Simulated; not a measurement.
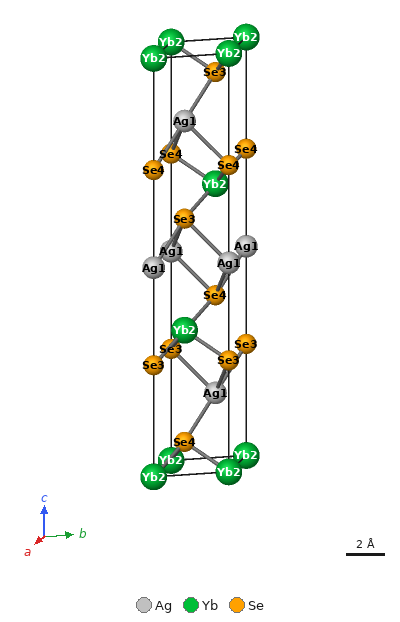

The input geometry (ball-and-stick view of the cell 3 times as large as that of the calculation, set on its symmetry axes, seen slightly off an axis; atoms are numbered from 1 in the order of the input). An atom can appear more than once, as a periodic image. Near neighbours in the periodic cell (some may lie outside the picture): Ag has 6 Se at 3.29 Å; Yb has 6 Se at 2.83 Å; Se has 3 Ag at 3.29 Å and 3 Yb at 2.83 Å.

**Run report: YbAgSe₂, single-point calculation**

The run: single-point calculation of YbAgSe₂ (R-3m, 4 atoms in the cell). Method and program: DFT LDA+U, scalar-relativistic, plane waves, PAW, Ueff = 8 eV on Yb atom 2 f, spin-polarised.

The structure was built on a prototype by a generator; it need not be a known phase. It belongs to a series of runs on one base structure; here: total moment locked at zero, no site moments. Figures and captions count atoms from 1; the log counts them from 0 in places.

**The input**
```yaml
crystal:
  lattice:
    - [2.07273073, 1.19669165, 7.52480351]
    - [-2.07273073, 1.19669165, 7.52480351]
    - [0.0, -2.39338329, 7.52480351]
  atoms:
    - { symbol: Ag, position: [0.5, 0.5, 0.5] }
    - { symbol: Yb, position: [0.0, 0.0, 0.0] }
    - { symbol: Se, position: [0.2667, 0.2667, 0.2667] }
    - { symbol: Se, position: [0.7333, 0.7333, 0.7333] }
basis:
  ecutwfc: 420
  ecutrho_ratio: 4
kpoints:
  mp_grid: { grid: [5, 5, 5] }
hamiltonian:
  xc: lda
  hubbard: { sites: [{ site: 1, l: f, u_eff: 8.0 }] }
scf:
  occupations: { method: gaussian, width: 0.05 }
  lower_state_search: "off"
  max_iter: 150
output:
  forces: true
  stress: true
  eigenvalues: true
  populations: true
  hubbard: { sites: [{ site: 1, l: f }] }
magnetization:
  spin_polarized: true
  initial_magnetization: 0.0
  spin_locking: { lock_magnetization: hard }
```

Command:
```bash
dft run input.yaml --threads 4 --pin off --max-ram 6144MiB --backend cpu --events-out ev --progress --plain --runs-dir out
```

**Output**
```
Warning: output.stress: scf.convergence.dr2_threshold = 1e-7 eV (the SCF's general default) is looser than the 4e-10 eV advised for a printed stress (1e-10 eV for each atom of the cell: 4). What an SCF threshold leaves in a stress goes as its square root, and in the free energy as the threshold itself, and one threshold admits the most on a small cell: of the crystals measured, under no hybrid functional and no lock of the moments, on runs that ended without the residual-converged pass, on stresses that held no estimate of that error, the worst erred by over 100 MPa in a component at 1e-7 eV an atom and by under 5 at 1e-10. Set scf.convergence.dr2_threshold to 4e-10 eV or tighter. The threshold is an SCF's pass mark: one that does not reach it within its budget of iterations ends unconverged, or closes short of it on a stop that the run arms, and scf.convergence.dr2_threshold's page says what that costs each kind of run
basis.fft_grid_basis auto: the FFT boxes are laid along the combinations [[1, 0, -1], [0, 1, -1], [0, 0, 1]] of the cell's own vectors, 4.145, 4.145 and 7.896 Å long. The dense box has 30×30×54 points. Along the cell's own vectors, as sized, it would have 54×54×54, 3.24 times as many. Of the 12 symmetry operations that the crystal satisfies within crystal.symmetry.tolerance (time reversal apart; of a slab, those that keep its plane) the dense box along the cell's own vectors carries 12, and the one as laid loses 8 of those. basis.fft_grid_basis: typed keeps the cell's own vectors: state it where this run's energies or levels are differenced outside the engine with another run's, or held beside a run that keeps those vectors.
Ag: projections on atomic orbitals take those of the free atom [Ar 3d10] 4s2 4p6 4d10 5s1, of charge +0.00 (hamiltonian.pseudopotentials.projection_atoms); the dataset's partial waves leave at most 1.2e-5 of an orbital's norm unspanned inside its sphere
Yb: projections on atomic orbitals take those of the free atom [Kr 4d10] 4f14 5s2 5p6 5d0 6s2, of charge +0.00 (hamiltonian.pseudopotentials.projection_atoms); the dataset's partial waves leave at most 1.5e-4 of an orbital's norm unspanned inside its sphere
Se: projections on atomic orbitals take those of the free atom [Ar] 3d10 4s2 4p4, of charge +0.00 (hamiltonian.pseudopotentials.projection_atoms); the dataset's partial waves leave at most 2.3e-6 of an orbital's norm unspanned inside its sphere
Engine: dft, x86_64-unknown-linux-gnu
Pseudopotentials: kind: paw
Pseudopotential: Ag, paw, valence charge 19, recommended cutoff 420 eV (normal), Ag.paw
Pseudopotential: Yb, paw, valence charge 24, recommended cutoff 420 eV (normal), Yb.paw
Pseudopotential: Se, paw, valence charge 16, recommended cutoff 420 eV (normal), Se.paw
Functional definition: SPW92
  exchange = slater_x
  correlation = pw_c
Crystal: 4 atoms, lattice volume = 111.988 Å³
Basis set: ecut = 420 eV, 2173 PW (Γ), FFT grids on a1−a3, a2−a3, a3
Bands: 45, of which v1, the nominal top of the filled ones, is band 38 counted from 1 (37 counted from 0)
Symmetry: 12 space group operations
Space group: R-3m (ITA 166), of the structure as read, at distance tolerance 4.8e-5 Å
k-points: 19 of 125
Non-local potential: Ag, projectors of the file, l = 0: 3, l = 1: 2, l = 2: 2, l = 3: 1
Non-local potential: Yb, projectors of the file, l = 0: 3, l = 1: 2, l = 2: 2, l = 3: 3
Non-local potential: Se, projectors of the file, l = 0: 2, l = 1: 2, l = 2: 3, l = 3: 1
PAW form: soft (Blöchl's): semilocal exchange-correlation on the pseudo side does not see the compensation charge
PAW frozen core: Ag, regenerated for the run's functional, and the local potential with it (the file was generated under x = pbe(κ = 0.804, μ = 0.2195149727645171), c = pbe(β = 0.06672455060314922))
PAW frozen core: Yb, regenerated for the run's functional, and the local potential with it (the file was generated under x = pbe(κ = 0.804, μ = 0.2195149727645171), c = pbe(β = 0.06672455060314922))
PAW frozen core: Se, regenerated for the run's functional, and the local potential with it (the file was generated under x = pbe(κ = 0.804, μ = 0.2195149727645171), c = pbe(β = 0.06672455060314922))
PAW one-centre angular grid: Ag, 590 points (default); XC on 64 Gauss nodes
PAW one-centre angular grid: Yb, 590 points (default); XC on 64 Gauss nodes
PAW one-centre angular grid: Se, 590 points (default); XC on 64 Gauss nodes
Initial density: superposition of atomic densities (chi_scale 0.1, normalization cell, long waves kept (reshape's long-wave potential 0.37 eV rms))
Initial wavefunctions: pseudopotential atomic-orbital guess
Functional: x = slater, c = lda
SCF iter   1: F=—  HF=-31787.526248 eV  |F-HF|=—  |Δ(HF+E_count)|=         —  Δρ=2.17e-2 (↑2.17e-2 ↓2.17e-2)  dr2=2.86e0  dr2_m=0.00e0  M=0.000 μB ∫|m|=0.000 μB  β_m=0.30  ethr=3.10e-3  ⟨swp⟩=5.8  Hψ=3455  notcnv=0  defer=4
preconditioner: auto → Resta (q_TF=auto, 2.552 Å⁻¹)  ε∞=5.8  [insulator: Δε(μ)=0.146 eV  Ē_g=10.725 eV  σ=0.050 eV  W_gap=0.51  n_scr=30 (ndim 8)  ℏωp=23.5 eV  f_vac=0.066  D(μ)=5.04/eV (n_scr^D=42)  ε∞_Penn≈5.8]
spin=Collinear: Resta preconditioning applied to the charge; magnetization (m = ρ↑ − ρ↓) channel mixes plain (no charge-response kernel on spin).
SCF iter   2: F=—  HF=-31786.992132 eV  |F-HF|=—  |Δ(HF+E_count)|=   5.34e-1  Δρ=1.03e-2 (↑1.03e-2 ↓1.03e-2)  dr2=8.36e-1  dr2_m=0.00e0  M=0.000 μB ∫|m|=0.000 μB  β_m=0.34  ethr=3.10e-3  ⟨swp⟩=3.0  Hψ=1521  notcnv=0  defer=45
preconditioner: auto → Kerker (q_TF=auto, 2.552 Å⁻¹)  [metal: Δε(μ)=0.032 eV  Ē_g=10.282 eV  σ=0.050 eV  W_gap=0.34  n_scr=30 (ndim 8)  ℏωp=23.5 eV  f_vac=0.066  D(μ)=5.52/eV (n_scr^D=42)]
spin=Collinear: Kerker preconditioning applied to the charge; magnetization (m = ρ↑ − ρ↓) channel mixes plain (no charge-response kernel on spin).
SCF iter   3: F=—  HF=-31786.892691 eV  |F-HF|=—  |Δ(HF+E_count)|=   9.94e-2  Δρ=8.70e-3 (↑8.70e-3 ↓8.70e-3)  dr2=4.88e-1  dr2_m=0.00e0  M=0.000 μB ∫|m|=0.000 μB  β_m=0.34  ethr=1.12e-3  ⟨swp⟩=2.7  Hψ=1492  notcnv=0  defer=46
SCF iter   4: F=—  HF=-31786.800526 eV  |F-HF|=—  |Δ(HF+E_count)|=   9.22e-2  Δρ=4.07e-3 (↑4.07e-3 ↓4.07e-3)  dr2=8.83e-2  dr2_m=0.00e0  M=0.000 μB ∫|m|=0.000 μB  β_m=0.65  ethr=6.50e-4  ⟨swp⟩=3.1  Hψ=1634  notcnv=0  defer=40
SCF iter   5: F=—  HF=-31786.781796 eV  |F-HF|=—  |Δ(HF+E_count)|=   1.87e-2  Δρ=1.48e-3 (↑1.48e-3 ↓1.48e-3)  dr2=2.14e-2  dr2_m=0.00e0  M=0.000 μB ∫|m|=0.000 μB  β_m=0.76  ethr=1.18e-4  ⟨swp⟩=2.2  Hψ=1633  notcnv=0  defer=40
SCF iter   6: F=—  HF=-31786.779981 eV  |F-HF|=—  |Δ(HF+E_count)|=   1.81e-3  Δρ=9.47e-4 (↑9.47e-4 ↓9.47e-4)  dr2=8.10e-3  dr2_m=0.00e0  M=0.000 μB ∫|m|=0.000 μB  β_m=0.88  ethr=2.86e-5  ⟨swp⟩=2.0  Hψ=1319  notcnv=0  defer=40
SCF iter   7: F=—  HF=-31786.778701 eV  |F-HF|=—  |Δ(HF+E_count)|=   1.28e-3  Δρ=2.21e-4 (↑2.21e-4 ↓2.21e-4)  dr2=3.86e-4  dr2_m=0.00e0  M=0.000 μB ∫|m|=0.000 μB  β_m=0.77  ethr=1.08e-5  ⟨swp⟩=2.7  Hψ=1488  notcnv=0  defer=40
SCF iter   8: F=—  HF=-31786.778684 eV  |F-HF|=—  |Δ(HF+E_count)|=   1.70e-5  Δρ=2.14e-4 (↑2.14e-4 ↓2.14e-4)  dr2=2.55e-4  dr2_m=0.00e0  M=0.000 μB ∫|m|=0.000 μB  β_m=0.88  ethr=5.14e-7  ⟨swp⟩=2.2  Hψ=1511  notcnv=0  defer=40
SCF iter   9: F=—  HF=-31786.778673 eV  |F-HF|=—  |Δ(HF+E_count)|=   1.09e-5  Δρ=1.03e-4 (↑1.03e-4 ↓1.03e-4)  dr2=6.78e-5  dr2_m=0.00e0  M=0.000 μB ∫|m|=0.000 μB  β_m=0.82  ethr=3.41e-7  ⟨swp⟩=2.2  Hψ=1498  notcnv=0  defer=40
SCF iter  10: F=—  HF=-31786.778662 eV  |F-HF|=—  |Δ(HF+E_count)|=   1.09e-5  Δρ=3.67e-5 (↑3.67e-5 ↓3.67e-5)  dr2=9.86e-6  dr2_m=0.00e0  M=0.000 μB ∫|m|=0.000 μB  β_m=0.91  ethr=9.04e-8  ⟨swp⟩=2.0  Hψ=1523  notcnv=0  defer=40
SCF iter  11: F=—  HF=-31786.778663 eV  |F-HF|=—  |Δ(HF+E_count)|=   8.00e-7  Δρ=1.88e-5 (↑1.88e-5 ↓1.88e-5)  dr2=2.68e-6  dr2_m=0.00e0  M=0.000 μB ∫|m|=0.000 μB  β_m=0.95  ethr=1.31e-8  ⟨swp⟩=2.2  Hψ=1449  notcnv=0  defer=40
SCF iter  12: F=—  HF=-31786.778663 eV  |F-HF|=—  |Δ(HF+E_count)|=   9.89e-8  Δρ=8.51e-6 (↑8.51e-6 ↓8.51e-6)  dr2=4.48e-7  dr2_m=0.00e0  M=0.000 μB ∫|m|=0.000 μB  β_m=0.79  ethr=3.57e-9  ⟨swp⟩=2.1  Hψ=1464  notcnv=0  defer=40
SCF iter  13: F=-31786.778663 eV  HF=-31786.778663 eV  |F-HF|=1.15e-8  |Δ(HF+E_count)|=   1.79e-7  Δρ=2.20e-6 (↑2.20e-6 ↓2.20e-6)  dr2=3.07e-8  dr2_m=0.00e0  M=0.000 μB ∫|m|=0.000 μB  ethr=1.33e-10  ⟨swp⟩=11.4  Hψ=5374  notcnv=0
SCF 1 converged in 13 iterations: F = -31786.778663 eV  dr2 = 3.07e-8
  greatest PAW one-centre occupation: 1.002 electrons in one spin orbital (limit 2), on the Ag atom at site 0 (counted from 0), in its partial waves of l = 0
```

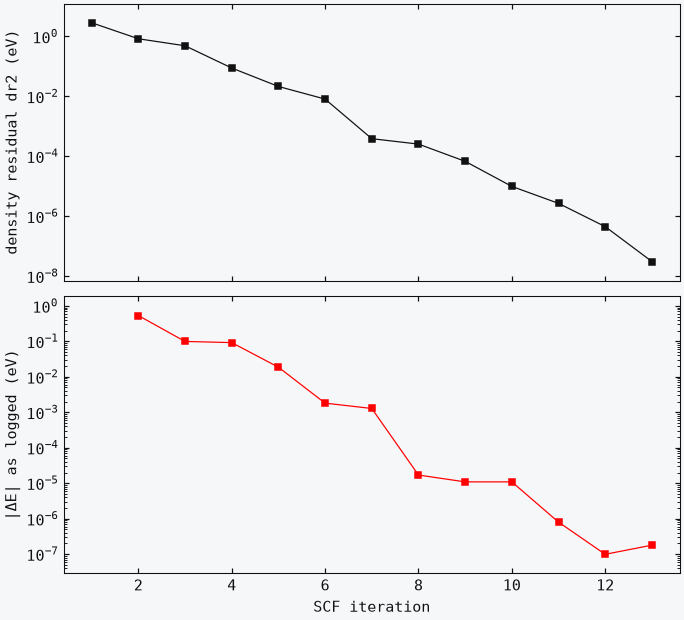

Convergence of the self-consistent field: density residual dr2 and size of the energy change against the SCF iteration. The residual falls at every step.

```
SCF converged after 13 iterations
Stability checked in part: among states of this total moment the steps that led to this state did not find it unstable. No probe was made; neither looks for a lower state of another moment (fixed_total_moment; see scf.lower_state_search)
Magnetization: 0.0000 μB (37.5000 up, 37.5000 down)
Absolute magnetization: 0.0000 μB (∫|ρ↑−ρ↓|)
Spin contamination: 0.0000 ħ² per cell (⟨S²⟩ above its minimum at these occupations)
Per-site moments (μB) at R_I (Å): [(0.0, 1.3573520199168179), (0.0, 1.166064318316867), (0.0, 1.166064318316868), (0.0, 1.166064318316867)]
Free energy (F): -31786.778663 eV
Harris-Foulkes:  -31786.778663 eV  (|F-HF|=1.15e-8)
Internal energy: -31786.771688 eV  (E = F + TS)
E sigma→0 (E₀):  -31786.775175 eV
Entropy (-TS):   -0.006975 eV (-1.744 meV/atom)
Fermi energy:    7.468907 (↑ 7.468907, ↓ 7.468907) eV
--- Per-component energies (eV) ---
  E_band       = -1209.637714
  E_kinetic    = 1119.569156
  E_local      = -14766.179350  (includes V_loc(G=0)·N_el)
  E_nonlocal   = -522.253852
  E_hartree    = 6765.170517
  E_xc         = -548.629488
  E_vxc        = -629.167198  (∫ρ·V_xc dr)
  E_hubbard    = 0.499402  (on-site DFT+U / exact-exchange correction)
  E_vhub       = -54.492734  (the Hubbard potential's part of the band-sum identity)
  E_paw        = -14551.812044  (= ΣΔE_a)
  E_vpaw       = 112.533500  (= ΣTr[D̂ρ^β])
  E_aug_tail   = -0.000978  (compensation charges beyond the density's cutoff)
  E_ewald      = -9290.478347
  E_core_change = 7.343297  (= ΣΔE_core)
  E_smearing   = -0.006975  (= −TS)
  E_closure    = -0.000000  (closes the sum)
  Σ components = -31786.778663   (vs F -31786.778663, Δ=0.00e0)
--- Forces (eV/Å), atoms counted from 1 ---
  atom   1  Ag    -0.00000000     0.00000000     0.00000000
  atom   2  Yb     0.00000000     0.00000000    -0.00000000
  atom   3  Se     0.00000000    -0.00000000    -1.15530565
  atom   4  Se     0.00000000     0.00000000     1.15530565
  max |Σ_I F_I| component: 2.22e-16 eV/Å
--- Stress (GPa, compression-positive) ---
       -4.227143       0.000000       0.000000
        0.000000      -4.227143      -0.000000
        0.000000      -0.000000      -8.315052
  P = ⅓ Tr σ = -5.5898 GPa (-55.898 kbar)
--- Band table (eV; the first three rows and the last of 38) ---
  k-point 0 ↑: bands = ["-82.5431", "-46.1289", "-46.1289", "-46.1082", "-41.4226", "-39.1098", "-39.1098", "-39.1078", "-39.1078", "-39.1076", "-39.1076", "-39.0921", "-39.0921", "-39.0921", "-39.0921", "-14.0114", "-13.9151", "-13.9151", "-4.6104", "-3.8236", "3.8818", "4.7124", "4.7124", "4.8509", "4.9136", "4.9136", "5.6896", "5.8104", "5.8104", "5.9138", "5.9373", "5.9373", "5.9799", "6.4283", "6.4283", "7.3955", "7.8968", "7.8968", "8.4988", "12.2773", "12.3176", "12.3176", "12.5055", "14.9603", "14.9603"]
  k-point 1 ↑: bands = ["-82.5431", "-46.1291", "-46.1290", "-46.1082", "-41.4219", "-39.1098", "-39.1098", "-39.1078", "-39.1078", "-39.1076", "-39.1074", "-39.0921", "-39.0921", "-39.0921", "-39.0921", "-13.9968", "-13.9713", "-13.9259", "-4.3736", "-3.8467", "4.2477", "4.7320", "4.7527", "4.7881", "4.8678", "4.9148", "5.5108", "5.6408", "5.8447", "5.8949", "5.9099", "5.9359", "5.9414", "5.9903", "6.5405", "6.6089", "7.5632", "7.7315", "9.4685", "11.7163", "12.7192", "12.9822", "13.2199", "13.9407", "14.5252"]
  k-point 2 ↑: bands = ["-82.5431", "-46.1296", "-46.1291", "-46.1082", "-41.4207", "-39.1098", "-39.1097", "-39.1079", "-39.1077", "-39.1076", "-39.1072", "-39.0921", "-39.0921", "-39.0920", "-39.0919", "-14.0624", "-13.9701", "-13.9434", "-4.0184", "-3.8251", "4.2649", "4.5215", "4.6454", "4.7278", "4.8291", "5.0274", "5.4043", "5.8071", "5.8098", "5.8939", "5.9269", "5.9632", "5.9671", "6.0817", "6.1790", "6.4257", "7.0389", "7.3125", "10.1671", "11.1721", "12.5672", "13.0182", "13.8194", "13.9118", "14.6148"]
  k-point 18 ↓: bands = ["-82.5431", "-46.1291", "-46.1290", "-46.1082", "-41.4219", "-39.1098", "-39.1098", "-39.1078", "-39.1078", "-39.1076", "-39.1074", "-39.0921", "-39.0921", "-39.0921", "-39.0921", "-13.9969", "-13.9713", "-13.9259", "-4.3376", "-3.8902", "4.3713", "4.6669", "4.7633", "4.7806", "4.9009", "4.9122", "5.4663", "5.6983", "5.8276", "5.9095", "5.9161", "5.9361", "5.9595", "6.0126", "6.5211", "6.7899", "7.1032", "7.5696", "9.7623", "11.6447", "13.0075", "13.0495", "13.1912", "14.5722", "14.6916"]
Occupation matrices written to [file]
--- Löwdin populations: 4 sites ---
  site symbol       q [e]    m [muB]
     0     Ag     18.4224     0.0000
     1     Yb     24.0788     0.0000
     2     Se     16.1923     0.0000
     3     Se     16.1923     0.0000
  spilling = 0.001523 (of n_electrons = 75.000000)
--- Occupation matrices: 1 shell (run DFT+U table (all-electron-ortho-atomic); ε = 3.82e-4) ---
  Yb1 f_4F: site group D3d (-3m)
  Yb1 f_4F up     Tr n = 6.9364  λ = 0.980 0.980 0.983 0.998 0.999 0.999 0.999  [2× z(x2-y2) 0.42 (T1u 1.00) Eu(1.00) | y(3x2-y2) 0.59 (T1u 1.00) A2u(1.00) | x(x2-3y2) 1.00 (T2u 1.00) A1u(1.00) | 2× xz2 0.42 (T2u 1.00) Eu(1.00) | z3 0.59 (A2u 1.00) A2u(1.00)]
  Yb1 f_4F dn     Tr n = 6.9364  λ = 0.980 0.980 0.983 0.998 0.999 0.999 0.999  [2× z(x2-y2) 0.42 (T1u 1.00) Eu(1.00) | y(3x2-y2) 0.59 (T1u 1.00) A2u(1.00) | x(x2-3y2) 1.00 (T2u 1.00) A1u(1.00) | 2× xz2 0.42 (T2u 1.00) Eu(1.00) | z3 0.59 (A2u 1.00) A2u(1.00)]
  Tr n, λ and their labels are of the run-group-symmetrised matrices; stabiliser: 24 of 24 elements of G0×{1,Θ} (closed), max defect 4.8e-15 at τ = 8.1e-5
```

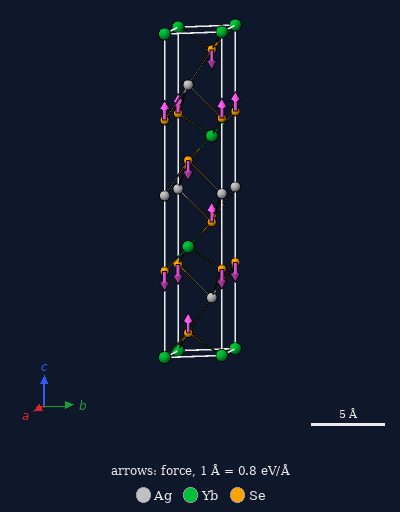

Forces on the atoms as pink arrows (ball-and-stick view of the cell 3 times as large as that of the calculation, set on its symmetry axes, seen slightly off an axis). The largest act on Se3, Se4 (1.16 eV/Å). Atoms are counted from 1 in the order of the input and aren't labelled in the picture. The geometry is not a stationary point of this energy.

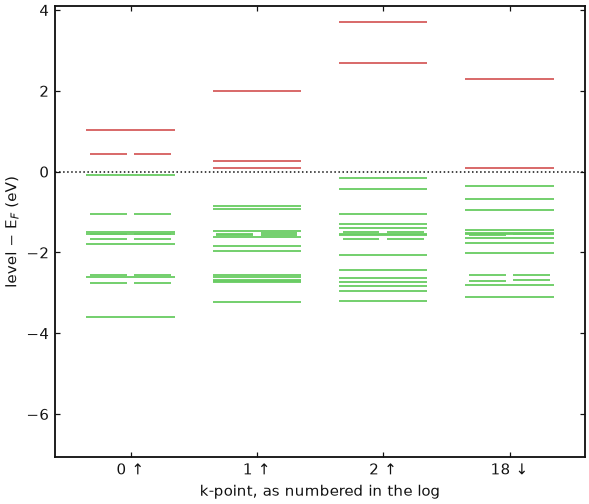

Kohn–Sham levels near the Fermi level (dotted) at the few k-points that the log prints; levels within 0.02 eV of each other stand side by side. The system is metallic on the full mesh.

**Results in brief**

| quantity | value |
| --- | --- |
| outcome | converged |
| space group (tolerance 0.01 Å) | R-3m (166) |
| electrons treated | 75 |
| free energy | −31786.7787 eV |
| Fermi energy | 7.469 eV |
| gap on the k-point mesh | none (metallic) |
| net moment of the cell | 0.00 μB |
| integrated absolute moment | 0.00 μB |
| pressure | −5.59 GPa |
| largest force (length of the vector) | 1.155 eV/Å |
| hardware | 4 threads of Intel Xeon (Granite Rapids), 16 GiB of memory available, shared host |
| wall time | 1.9 s (CPU time 6.6 s) |
| peak memory | 0.66 GiB |

Warnings of the run: the SCF threshold is looser than advised for the printed stress. DFT+U on an f shell has many self-consistent states, and spin–orbit coupling is left out here.
